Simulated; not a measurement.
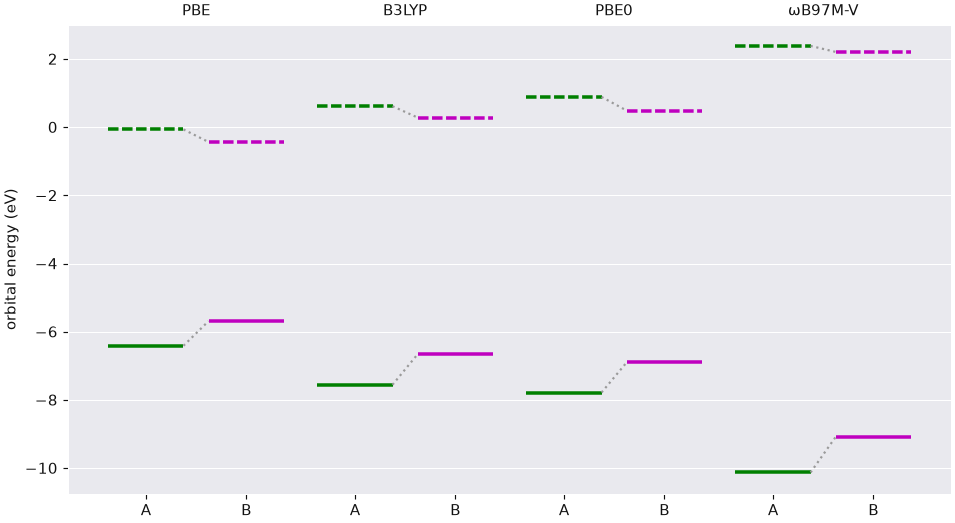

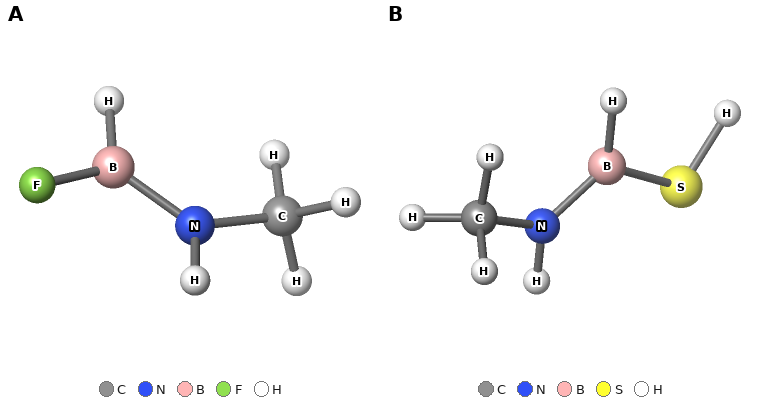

One change: A, CH₅BFN (SMILES CNBF), becomes B, CH₆BNS (SMILES CNBS). F on B is replaced by SH. HOMO (solid) and LUMO (dashed) computed in def2-TZVPP at PBE0-D4/def2-TZVP geometries, both minima by their frequencies, gas phase. Empty levels above zero depend strongly on the basis.

**What does the change do to HOMO and LUMO?**

PBE: the HOMO rises by 0.72 eV, the LUMO falls by 0.37 eV, and the separation goes from 6.35 to 5.25 eV. B3LYP: the HOMO rises by 0.89 eV, the LUMO falls by 0.33 eV, and the separation goes from 8.17 to 6.94 eV. PBE0: the HOMO rises by 0.88 eV, the LUMO falls by 0.40 eV, and the separation goes from 8.67 to 7.39 eV. ωB97M-V: the HOMO rises by 1.04 eV, the LUMO falls by 0.18 eV, and the separation goes from 12.51 to 11.29 eV.

**Do the functionals agree on the effect?**

They agree on the direction for both levels; the HOMO shift lies between 0.72 and 1.04 eV and the LUMO shift between −0.40 and −0.18 eV, while the separations themselves differ by up to 6.2 eV between functionals.

Known limits of this run: one conformer of each flexible molecule.
